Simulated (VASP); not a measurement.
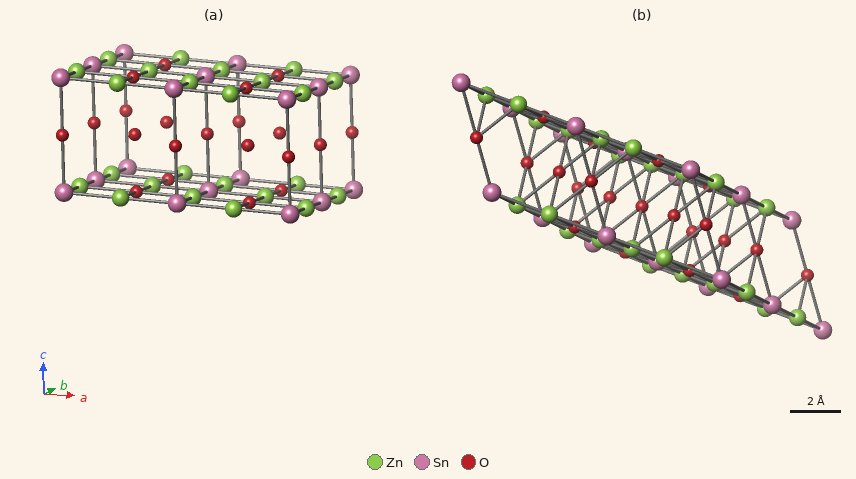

The structure of crystalline Zn2SnO3 (a generated structure, set up in C2/m) before (left) and after (right) a relaxation, at one scale.

Style: ball-and-stick. Shown: the cell of the calculation, repeated 2 × 2 × 1 with one cell outlined, slightly off an axis.

The run lets cell and atoms move.

Level of theory: Kohn-Sham DFT of a periodic cell, PBE, VASP PAW PBE potentials, recommended in VASP.

Input
```
SYSTEM = Zn2SnO3
PREC = Normal
ENCUT = 520
EDIFF = 1E-4
ISMEAR = 0
SIGMA = 0.15
LREAL = .False.
LASPH = .True.
NELM = 60
ALGO = Fast
ISIF = 3
LWAVE = .False.
LCHARG = .False.
GGA = PE
IBRION = 2
NSW = 24
EDIFFG = -0.08
```

Command:
```bash
cat potpaw_PBE.64/Zn/POTCAR potpaw_PBE.64/Sn_d/POTCAR potpaw_PBE.64/O/POTCAR > POTCAR
mpirun -np 1 vasp_std > vasp.out
```

What changed between the two?

The relaxation stopped without meeting its thresholds, so the last structure isn't shown to be converged. The energy falls by 3.902 eV per cell of the calculation in 23 geometry steps. All forces vanish by symmetry, so only the cell relaxes. The pressure goes from 3.90 to 4.39 GPa. No atom moves by more than 0.005 Å relative to the cell. Cell: a = b 4.662 → 5.046 Å (+8.2 %), c 4.788 → 4.958 Å (+3.6 %), α 95.7° → 126.5°, β 95.7° → 126.5°, γ 80.4° → 56.2°. Volume −23.8 %. Some distances before and after: O–Zn 3.172 → 2.252 Å, Zn–Zn 3.010 → 2.376 Å, O–Sn 3.010 → 2.376 Å, Sn–Zn 2.331 → 2.523 Å. New near contacts form, among them: O–Zn (3.17 → 2.25 Å). Bond angles that change, for instance: Zn–Sn–O 95.7° → 126.5°, Zn–Sn–Zn 99.6° → 123.8°, Zn–Sn–Zn 80.4° → 56.2°. The space group stays C2/m (No. 12). The volume changes by over a tenth within one run on a fixed set of plane waves, so the end point should be relaxed again from the new cell.

Cost: the PBE cell relaxation behind this (6 atoms in its input) lasted 3 min of wall time on one MPI rank of Intel Xeon 6975P-C (Granite Rapids). The host was shared with other jobs.
